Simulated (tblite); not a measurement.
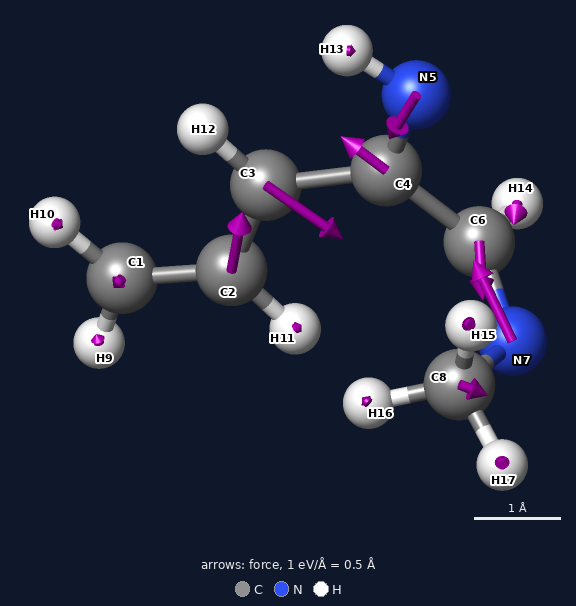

Starting geometry of C$_{6}$H$_{9}$N$_{2}$ (multiplicity 2) with the computed forces as purple arrows. Style: ball-and-stick. Shown at a tilt.

Theory: GFN2-xTB geometry optimisation, gas phase in tblite. 

### Is this structure relaxed? If not, where do the atoms go?

It isn't relaxed: the largest force vector, on C3, is 2.26 eV/Å. The final displacements have little in common with the starting forces (cosine between the two patterns 0.06). The atom that moves furthest after the best rigid fit is H16 (1.07 Å). Largest moves by element: H 1.07 Å, C 0.13 Å, N 0.09 Å. Some distances before and after: C3–C4 1.485 → 1.424 Å, C2–C3 1.448 → 1.400 Å, C6–N7 1.289 → 1.253 Å, N7–C8 1.462 → 1.430 Å. Among the angles between lasting bonds that change: C6–N7–C8 117.1° → 122.2°, N7–C8–H16 112.2° → 107.9°, N7–C6–H14 120.7° → 116.8°. Among other motions, groups turn about N7–C8 by about 55°. The energy falls by 0.278 eV in 117 geometry steps. The run took 1.1 s on 1 thread of Arm Neoverse N1 (shared host).
